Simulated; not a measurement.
Single-point calculation, with input and output: PaS

The run: single-point calculation of PaS (P-6m2, 2 atoms in the cell). Method and program: DFT, PBE, plane waves, PAW, spin-polarised.

The structure was built on a prototype by a generator; it need not be a known phase.

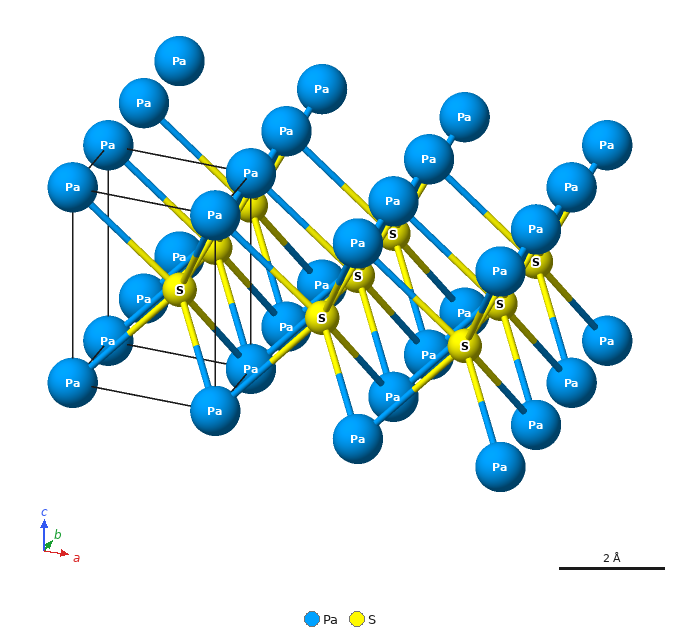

**Figure 1.** The structure (ball-and-stick view of the cell of the calculation, repeated 3 × 3 × 1, seen slightly off an axis). Near neighbours in the crystal (not all of them lie inside the picture): Pa has 6 S at 2.83 Å; S has 6 Pa at 2.83 Å.

### Summary

```csv
quantity,value
outcome,converged
space group (tolerance 0.01 Å),P-6m2 (187)
electrons treated,19
free energy,−14552.5351 eV
Fermi energy,15.727 eV
net moment of the cell,0.04 μB
integrated absolute moment,0.04 μB
pressure,0.00 GPa
largest force (length of the vector),under 0.001 eV/Å
hardware,"2 threads of Arm Neoverse V1, 24 GiB of memory available, shared host"
wall time,36 s (CPU time 70 s)
peak memory,0.52 GiB
```

### Notes

Settings chosen away from the usual ones: accuracy = "low". These settings are looser than, or depart from, a standard set-up, so the numbers are not reference values for this system. The input asks for low accuracy. Spin–orbit coupling is left out, which matters for Pa.

### The input
```yaml
crystal:
  lattice:
    - [3.599159435119, -2.886741890819e-11, 0.0]
    - [-1.799579717535, 3.116963503098, 0.0]
    - [0.0, 0.0, 3.8321592336]
  atoms:
    - { symbol: Pa, position: [-3.700743415525e-17, 0.0, 0.0], spin: 2.0 }
    - { symbol: S, position: [0.6666666666667, 0.3333333333333, 0.5] }
basis:
  ecutwfc: 420
  ecutrho_ratio: 4
kpoints:
  mp_grid: { grid: [12, 12, 10] }
hamiltonian:
  xc: pbe
scf:
  occupations: { method: gaussian, width: 0.05 }
output:
  forces: true
  stress: true
  write_density: true
  write_potential: true
  elf: true
  volumetric_format: npy
magnetization:
  spin_polarized: true
accuracy: low
```

Launched with:
```bash
dft run input.yaml --threads 2 --pin off --max-ram 3072MiB --backend cpu --events-out ev --progress --plain --runs-dir out
```

### The program's output
```
band count auto-derived: 19 (N_el = 19.0; filled up to band 10; 15 by the electrons, moments and atoms)
Engine: dft, aarch64-unknown-linux-gnu
Pseudopotentials: kind: paw
Pseudopotential: Pa, paw, valence charge 13, recommended cutoff 420 eV (normal), Pa.paw
Pseudopotential: S, paw, valence charge 6, recommended cutoff 420 eV (normal), S.paw
Functional definition: PBE
  parameter kappa = 0.804
  parameter beta = 0.06672455060314922
  exchange = pbe_x(kappa = kappa, mu = beta*pi^2/3)
  correlation = pbe_c(beta = beta)
Crystal: 2 atoms, lattice volume = 42.991 Å³
Basis set: ecut = 420 eV, 841 PW (Γ), exchange–correlation on 50×50×54 points (8 copies of the dense FFT grid, shifted against one another)
Bands: 19, of which v1, the nominal top of the filled ones, is band 10 counted from 1 (9 counted from 0)
Symmetry: 12 space group operations
Space group: P-6m2 (ITA 187), of the structure as read, at distance tolerance 3.5e-5 Å
Magnetic group: BNS 187.209 (UNI 1439), of the structure as read, at distance tolerance 3.5e-5 Å
k-points: 114 of 1440 (time reversal used)
Non-local potential: Pa, projectors of the file, l = 0: 3, l = 1: 2, l = 2: 2, l = 3: 3
Non-local potential: S, projectors of the file, l = 0: 2, l = 1: 2, l = 2: 2
PAW form: soft (Blöchl's): semilocal exchange-correlation on the pseudo side does not see the compensation charge
PAW one-centre angular grid: Pa, 590 points (default); XC on 64 Gauss nodes
PAW one-centre angular grid: S, 110 points (default); XC on 64 Gauss nodes
Initial density: superposition of atomic densities (chi_scale 0.1, normalization cell, long waves kept (reshape's long-wave potential 0.00 eV rms))
Starting moments: Σ|m| = 2 μB on 1 of 2 sites
Initial wavefunctions: pseudopotential atomic-orbital guess
Functional: x = pbe(κ = 0.804, μ = 0.2195149727645171), c = pbe(β = 0.06672455060314922)
SCF iter   1: F=—  HF=-14552.683461 eV  |F-HF|=—  |Δ(HF+E_count)|=         —  Δρ=4.10e-2 (↑4.10e-2 ↓3.49e-2)  dr2=7.14e-1  dr2_m=4.54e-1  M=0.687 μB ∫|m|=0.752 μB  β_m=0.30  ethr=3.10e-3  ⟨swp⟩=5.5  Hψ=22431  notcnv=0
Mixer restart at iter 1: flushing history
preconditioner: auto → none  [metal: Δε(μ)=0.004 eV  Ē_g=11.962 eV  σ=0.050 eV  W_gap=0.04  n_scr=8 (ndim 8)  ℏωp=23.4 eV  f_vac=0.000  D(μ)=3.36/eV (n_scr^D=28)  sad-step TF]
SCF iter   2: F=—  HF=-14552.603349 eV  |F-HF|=—  |Δ(HF+E_count)|=   8.01e-2  Δρ=3.01e-2 (↑3.01e-2 ↓2.60e-2)  dr2=3.93e-1  dr2_m=2.49e-1  M=0.620 μB ∫|m|=0.676 μB  β_m=0.65  ethr=3.10e-3  ⟨swp⟩=1.0  Hψ=6156  notcnv=0
SCF iter   3: F=—  HF=-14552.524966 eV  |F-HF|=—  |Δ(HF+E_count)|=   7.84e-2  Δρ=3.67e-3 (↑1.57e-3 ↓3.67e-3)  dr2=1.54e-2  dr2_m=1.17e-3  M=0.399 μB ∫|m|=0.424 μB  β_m=0.66  ethr=2.07e-3  ⟨swp⟩=2.4  Hψ=7001  notcnv=0  defer=562
SCF iter   4: F=—  HF=-14552.530986 eV  |F-HF|=—  |Δ(HF+E_count)|=   6.02e-3  Δρ=1.78e-3 (↑1.78e-3 ↓1.30e-3)  dr2=2.25e-3  dr2_m=5.68e-4  M=0.353 μB ∫|m|=0.370 μB  β_m=0.65  ethr=8.13e-5  ⟨swp⟩=2.9  Hψ=9621  notcnv=0  defer=562
SCF iter   5: F=—  HF=-14552.532108 eV  |F-HF|=—  |Δ(HF+E_count)|=   1.12e-3  Δρ=1.41e-3 (↑8.76e-4 ↓1.41e-3)  dr2=3.92e-4  dr2_m=4.78e-4  M=0.318 μB ∫|m|=0.333 μB  β_m=0.80  ethr=1.19e-5  ⟨swp⟩=2.0  Hψ=5535  notcnv=0  defer=562
SCF iter   6: F=—  HF=-14552.534228 eV  |F-HF|=—  |Δ(HF+E_count)|=   2.12e-3  Δρ=1.00e-3 (↑8.01e-4 ↓1.00e-3)  dr2=1.06e-4  dr2_m=3.06e-4  M=0.264 μB ∫|m|=0.275 μB  β_m=0.88  ethr=2.06e-6  ⟨swp⟩=2.0  Hψ=8045  notcnv=0  defer=562
SCF iter   7: F=—  HF=-14552.534971 eV  |F-HF|=—  |Δ(HF+E_count)|=   7.43e-4  Δρ=7.13e-4 (↑7.13e-4 ↓5.99e-4)  dr2=8.46e-5  dr2_m=1.53e-4  M=0.193 μB ∫|m|=0.200 μB  β_m=0.87  ethr=5.56e-7  ⟨swp⟩=2.0  Hψ=7662  notcnv=0  defer=562
SCF iter   8: F=—  HF=-14552.534908 eV  |F-HF|=—  |Δ(HF+E_count)|=   6.34e-5  Δρ=4.68e-4 (↑4.68e-4 ↓2.85e-4)  dr2=2.80e-5  dr2_m=5.41e-5  M=0.142 μB ∫|m|=0.147 μB  β_m=0.94  ethr=4.45e-7  ⟨swp⟩=2.0  Hψ=6532  notcnv=0  defer=562
SCF iter   9: F=—  HF=-14552.534910 eV  |F-HF|=—  |Δ(HF+E_count)|=   1.90e-6  Δρ=2.61e-4 (↑2.61e-4 ↓6.28e-5)  dr2=4.08e-5  dr2_m=7.46e-6  M=0.100 μB ∫|m|=0.103 μB  β_m=0.97  ethr=1.47e-7  ⟨swp⟩=2.0  Hψ=6527  notcnv=0  defer=562
SCF iter  10: F=—  HF=-14552.535066 eV  |F-HF|=—  |Δ(HF+E_count)|=   1.56e-4  Δρ=4.65e-5 (↑4.65e-5 ↓3.87e-5)  dr2=2.10e-6  dr2_m=3.58e-7  M=0.099 μB ∫|m|=0.103 μB  β_m=0.89  ethr=1.47e-7  ⟨swp⟩=2.0  Hψ=6592  notcnv=0  defer=562
SCF iter  11: F=—  HF=-14552.535067 eV  |F-HF|=—  |Δ(HF+E_count)|=         —  Δρ=6.91e-5 (↑6.91e-5 ↓4.63e-5)  dr2=4.32e-7  dr2_m=1.28e-6  M=0.093 μB ∫|m|=0.096 μB  β_m=0.89  ethr=1.10e-8  ⟨swp⟩=2.0  Hψ=6563  notcnv=0  defer=562
Mixer restart at iter 11: flushing history
SCF iter  12: F=—  HF=-14552.535068 eV  |F-HF|=—  |Δ(HF+E_count)|=   1.68e-6  Δρ=6.19e-5 (↑5.71e-5 ↓6.19e-5)  dr2=9.56e-8  dr2_m=1.38e-6  M=0.091 μB ∫|m|=0.094 μB  β_m=0.95  ethr=2.28e-9  ⟨swp⟩=2.0  Hψ=6566  notcnv=0  defer=562
SCF iter  13: F=—  HF=-14552.535069 eV  |F-HF|=—  |Δ(HF+E_count)|=   6.26e-7  Δρ=6.69e-5 (↑6.69e-5 ↓5.03e-5)  dr2=3.56e-7  dr2_m=1.34e-6  M=0.089 μB ∫|m|=0.093 μB  β_m=0.72  ethr=5.03e-10  ⟨swp⟩=2.1  Hψ=6575  notcnv=0  defer=562
SCF iter  14: F=—  HF=-14552.535070 eV  |F-HF|=—  |Δ(HF+E_count)|=   6.60e-7  Δρ=5.71e-5 (↑5.71e-5 ↓5.47e-5)  dr2=4.55e-8  dr2_m=1.23e-6  M=0.088 μB ∫|m|=0.091 μB  β_m=0.02  ethr=5.03e-10  ⟨swp⟩=2.1  Hψ=6600  notcnv=0  defer=562
SCF iter  15: F=—  HF=-14552.535070 eV  |F-HF|=—  |Δ(HF+E_count)|=   1.49e-7  Δρ=5.64e-5 (↑5.64e-5 ↓5.14e-5)  dr2=6.85e-8  dr2_m=1.13e-6  M=0.087 μB ∫|m|=0.090 μB  β_m=0.07  ethr=2.39e-10  ⟨swp⟩=2.7  Hψ=6315  notcnv=0  defer=562
SCF iter  16: F=—  HF=-14552.535068 eV  |F-HF|=—  |Δ(HF+E_count)|=   2.02e-6  Δρ=2.98e-5 (↑2.98e-5 ↓2.93e-5)  dr2=1.93e-7  dr2_m=2.71e-7  M=0.086 μB ∫|m|=0.090 μB  β_m=0.11  ethr=2.39e-10  ⟨swp⟩=2.3  Hψ=6753  notcnv=0  defer=562
SCF iter  17: F=—  HF=-14552.535070 eV  |F-HF|=—  |Δ(HF+E_count)|=   1.84e-6  Δρ=3.55e-5 (↑3.55e-5 ↓2.31e-5)  dr2=2.21e-7  dr2_m=3.04e-7  M=0.083 μB ∫|m|=0.086 μB  β_m=0.36  ethr=2.39e-10  ⟨swp⟩=2.9  Hψ=7401  notcnv=0  defer=562
SCF iter  18: F=—  HF=-14552.535073 eV  |F-HF|=—  |Δ(HF+E_count)|=   3.49e-6  Δρ=1.56e-5 (↑1.51e-5 ↓1.56e-5)  dr2=2.72e-9  dr2_m=9.24e-8  M=0.067 μB ∫|m|=0.070 μB  β_m=0.70  ethr=2.39e-10  ⟨swp⟩=3.0  Hψ=8762  notcnv=0  defer=562
SCF iter  19: F=—  HF=-14552.535074 eV  |F-HF|=—  |Δ(HF+E_count)|=   5.48e-7  Δρ=1.18e-5 (↑6.51e-6 ↓1.18e-5)  dr2=1.92e-8  dr2_m=3.20e-8  M=0.059 μB ∫|m|=0.061 μB  β_m=0.85  ethr=1.43e-11  ⟨swp⟩=4.3  Hψ=10105  notcnv=0  defer=562
SCF iter  20: F=—  HF=-14552.535074 eV  |F-HF|=—  |Δ(HF+E_count)|=   3.73e-7  Δρ=6.61e-6 (↑2.82e-6 ↓6.61e-6)  dr2=1.78e-8  dr2_m=6.64e-9  M=0.050 μB ∫|m|=0.052 μB  β_m=0.88  ethr=1.43e-11  ⟨swp⟩=4.4  Hψ=10288  notcnv=0  defer=562
iter 21 did not close the SCF: its close was put off for a magnetic moment that had not settled (scf_convergence_deferred on its scf_iter line)
SCF iter  21: F=-14552.535074 eV  HF=-14552.535074 eV  |F-HF|=1.21e-8  |Δ(HF+E_count)|=   1.23e-7  Δρ=2.86e-6 (↑2.86e-6 ↓2.71e-6)  dr2=1.61e-8  dr2_m=2.61e-10  M=0.045 μB ∫|m|=0.046 μB  β_m=0.80  ethr=1.43e-11  ⟨swp⟩=10.6  Hψ=30100  notcnv=0
iter 22 did not close the SCF: its close was put off for a magnetic moment that had not settled (scf_convergence_deferred on its scf_iter line)
SCF iter  22: F=-14552.535074 eV  HF=-14552.535074 eV  |F-HF|=2.10e-9  |Δ(HF+E_count)|=   1.77e-9  Δρ=1.46e-6 (↑1.46e-6 ↓1.24e-6)  dr2=3.30e-9  dr2_m=1.40e-10  M=0.043 μB ∫|m|=0.045 μB  β_m=0.90  ethr=1.43e-11  ⟨swp⟩=4.9  Hψ=21274  notcnv=0
iter 23 did not close the SCF: its close was put off for a magnetic moment that had not settled (scf_convergence_deferred on its scf_iter line)
SCF iter  23: F=-14552.535074 eV  HF=-14552.535074 eV  |F-HF|=1.12e-9  |Δ(HF+E_count)|=  5.48e-10  Δρ=9.49e-7 (↑6.75e-7 ↓9.49e-7)  dr2=1.46e-9  dr2_m=4.56e-11  M=0.043 μB ∫|m|=0.044 μB  β_m=0.93  ethr=1.43e-11  ⟨swp⟩=5.1  Hψ=19932  notcnv=0
SCF iter  24: F=-14552.535074 eV  HF=-14552.535074 eV  |F-HF|=3.33e-10  |Δ(HF+E_count)|=  9.24e-10  Δρ=5.15e-7 (↑5.15e-7 ↓2.62e-7)  dr2=3.96e-10  dr2_m=1.71e-11  M=0.043 μB ∫|m|=0.045 μB  ethr=7.67e-12  ⟨swp⟩=5.1  Hψ=19703  notcnv=0
SCF 1 converged in 24 iterations: F = -14552.535074 eV  dr2 = 3.96e-10
  greatest PAW one-centre occupation: 0.984 electrons in one spin orbital (limit 2), on the Pa atom at site 0 (counted from 0), in its partial waves of l = 0
```

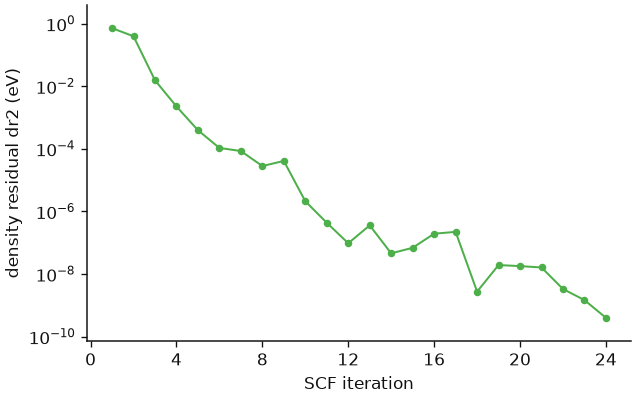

**Figure 2.** Convergence of the self-consistent field: density residual dr2 against the SCF iteration. The residual falls unevenly and jumps up by a factor of two or more 3 times on the way down.

```
SCF converged after 24 iterations
Magnetization: 0.0431 μB (9.5216 up, 9.4784 down)
Absolute magnetization: 0.0447 μB (∫|ρ↑−ρ↓|, with the PAW one-centre terms)
Spin contamination: 0.0001 ħ² per cell (⟨S²⟩ above its minimum at these occupations)
Per-site moments (μB) at R_I (Å): [(0.031597204839583545, 1.1659488887633656), (-9.498608666144137e-5, 1.1659488887633656)]
Free energy (F): -14552.535074 eV
Harris-Foulkes:  -14552.535074 eV  (|F-HF|=3.33e-10)
Internal energy: -14552.529696 eV  (E = F + TS)
E sigma→0 (E₀):  -14552.532385 eV
Entropy (-TS):   -0.005378 eV (-2.689 meV/atom)
Fermi energy:    15.726680 eV
--- Per-component energies (eV) ---
  E_band       = 42.626455
  E_kinetic    = 357.781749
  E_local      = -438.645837  (includes V_loc(G=0)·N_el)
  E_nonlocal   = 220.161387
  E_hartree    = 139.101930
  E_xc         = -333.151504
  E_vxc        = -267.103216  (∫ρ·V_xc dr)
  E_paw        = -13062.047389  (= ΣΔE_a)
  E_vpaw       = -107.771244  (= ΣTr[D̂ρ^β])
  E_aug_tail   = 0.000005  (compensation charges beyond the density's cutoff)
  E_ewald      = -1435.730036
  E_smearing   = -0.005378  (= −TS)
  E_closure    = -0.000000  (closes the sum)
  Σ components = -14552.535074   (vs F -14552.535074, Δ=0.00e0)
--- Forces (eV/Å), atoms counted from 1 ---
  atom   1  Pa     0.00000000     0.00000000     0.00000000
  atom   2  S      0.00000000     0.00000000     0.00000000
  max |Σ_I F_I| component: 9.25e-17 eV/Å
--- Stress (GPa, compression-positive) ---
       -0.029601       0.000000      -0.000000
        0.000000      -0.029601      -0.000000
       -0.000000      -0.000000       0.056954
  P = ⅓ Tr σ = -0.0007 GPa (-0.007 kbar)
--- Band table (eV; the first three rows and the last of 228) ---
  k-point 0 ↑: bands = ["-26.5090", "-3.1012", "-2.4098", "-2.4098", "0.8605", "12.0666", "12.0666", "12.2694", "13.0137", "14.9302", "16.0631", "16.0631", "16.2815", "16.2815", "17.2808", "17.4059", "18.5150", "19.4833", "19.4833"]
  k-point 1 ↑: bands = ["-26.5061", "-3.2769", "-2.4018", "-2.4018", "1.1124", "11.6677", "12.0602", "12.0602", "13.4748", "14.9709", "16.0758", "16.0758", "16.3031", "16.3031", "17.2812", "17.4081", "18.8091", "18.8091", "18.8267"]
  k-point 2 ↑: bands = ["-26.4986", "-3.6678", "-2.3808", "-2.3808", "1.7204", "10.6995", "12.0393", "12.0393", "14.1537", "15.0745", "16.1147", "16.1147", "16.3699", "16.3699", "17.2821", "17.4505", "18.0233", "18.0233", "19.5418"]
  k-point 113 ↓: bands = ["-26.3375", "-3.5438", "-3.4468", "-3.3477", "1.6231", "9.2153", "11.2714", "12.5476", "15.7130", "16.0618", "16.1728", "16.3845", "16.3882", "16.7663", "16.9277", "17.4853", "20.4555", "21.1865", "22.0464"]
```

### File rho_z.tsv
```
# z_ang	rho[e/angstrom^3]	rho_spin[e/angstrom^3]
# format = dft-planar-average/11
# lattice	3.599159435	-0.000000000	0.000000000
# lattice	-1.799579718	3.116963503	0.000000000
# lattice	0.000000000	0.000000000	3.832159234
# sites	2
# site	91	-0.000000000	0.000000000	0.000000000
# site	16	1.799579718	1.038987834	1.916079617
0.000000	6.878327e-1	2.268708e-3
0.141932	6.739665e-1	2.333034e-3
0.283864	6.354988e-1	2.333972e-3
0.425795	5.782761e-1	2.032422e-3
0.567727	5.069473e-1	1.532909e-3
0.709659	4.290049e-1	1.086562e-3
0.851591	3.599217e-1	7.819106e-4
0.993523	3.174001e-1	5.629989e-4
1.135455	3.091451e-1	3.991338e-4
1.277386	3.272948e-1	3.036516e-4
1.419318	3.540569e-1	2.590652e-4
1.561250	3.732071e-1	2.487404e-4
1.703182	3.793335e-1	2.595579e-4
1.845114	3.784123e-1	2.723895e-4
1.987046	3.784123e-1	2.723895e-4
2.128977	3.793335e-1	2.595579e-4
2.270909	3.732071e-1	2.487404e-4
2.412841	3.540569e-1	2.590652e-4
2.554773	3.272948e-1	3.036516e-4
2.696705	3.091451e-1	3.991338e-4
2.838636	3.174001e-1	5.629989e-4
2.980568	3.599217e-1	7.819106e-4
3.122500	4.290049e-1	1.086562e-3
3.264432	5.069473e-1	1.532909e-3
3.406364	5.782761e-1	2.032422e-3
3.548296	6.354988e-1	2.333972e-3
3.690227	6.739665e-1	2.333034e-3
```

### File v_z.tsv
```
# z_ang	v_es[eV]	v_tot_up[eV]	v_tot_dn[eV]
# format = dft-planar-average/11
# xc	pbe
# density_cutoff_ev	1680
# datasets	Pa=:simpson_from_first_knot:soft	S=:simpson_from_first_knot:soft
# lattice	3.599159435	-0.000000000	0.000000000
# lattice	-1.799579718	3.116963503	0.000000000
# lattice	0.000000000	0.000000000	3.832159234
# sites	2
# site	91	-0.000000000	0.000000000	0.000000000
# site	16	1.799579718	1.038987834	1.916079617
0.000000	-2.419049e0	-1.611223e1	-1.610791e1
0.141932	-1.991034e0	-1.556842e1	-1.556154e1
0.283864	-7.624917e-1	-1.399191e1	-1.397956e1
0.425795	1.124313e0	-1.154306e1	-1.152656e1
0.567727	3.471775e0	-8.507062e0	-8.490126e0
0.709659	6.050467e0	-5.251177e0	-5.236604e0
0.851591	8.555811e0	-2.213420e0	-2.202041e0
0.993523	1.055945e1	1.245720e-1	1.328980e-1
1.135455	1.150759e1	1.193021e0	1.199134e0
1.277386	1.124089e1	8.522435e-1	8.577529e-1
1.419318	1.037972e1	-2.284514e-1	-2.217994e-1
1.561250	9.648661e0	-1.317313e0	-1.309146e0
1.703182	9.281701e0	-2.059863e0	-2.051277e0
1.845114	9.158673e0	-2.410872e0	-2.402501e0
1.987046	9.158673e0	-2.410872e0	-2.402501e0
2.128977	9.281701e0	-2.059863e0	-2.051277e0
2.270909	9.648661e0	-1.317313e0	-1.309146e0
2.412841	1.037972e1	-2.284514e-1	-2.217994e-1
2.554773	1.124089e1	8.522435e-1	8.577529e-1
2.696705	1.150759e1	1.193021e0	1.199134e0
2.838636	1.055945e1	1.245720e-1	1.328980e-1
2.980568	8.555811e0	-2.213420e0	-2.202041e0
3.122500	6.050467e0	-5.251177e0	-5.236604e0
3.264432	3.471775e0	-8.507062e0	-8.490126e0
3.406364	1.124313e0	-1.154306e1	-1.152656e1
3.548296	-7.624917e-1	-1.399191e1	-1.397956e1
3.690227	-1.991034e0	-1.556842e1	-1.556154e1
```
